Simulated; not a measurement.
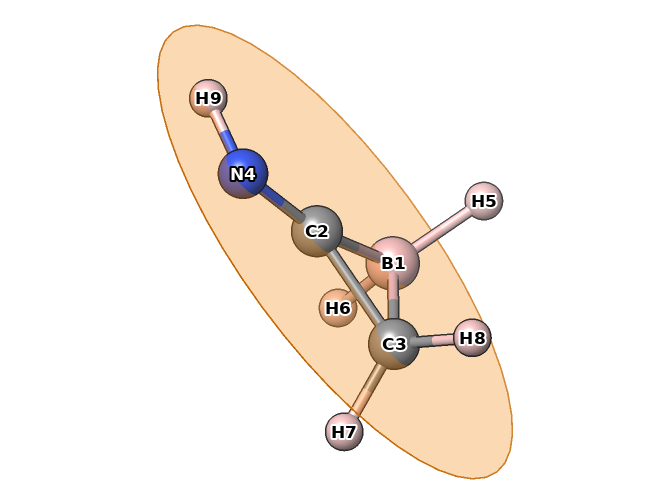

A disc through the centre of mass is drawn in. Depth is shown by fading: the farther an atom, the more it takes the colour of the background. State: charge −1, singlet. The geometry was computed by an optimisation with PBE0-D4/def2-TZVPD. No frequency run is at hand to confirm it as a minimum.

Q: Is the plane of the disc a mirror plane of the structure?

A: Yes. The reflection leaves B1, C2, C3, N4, H9 in place and moves H5 ↔ H6; H7 ↔ H8. The point group is Cs.

Cost: the PBE0-D4/def2-TZVPD run behind this (9 atoms in its input) took 17 s of wall time on 2 threads of Intel Xeon 6975P-C. The host was shared, so the time is rough. The program was a development build.
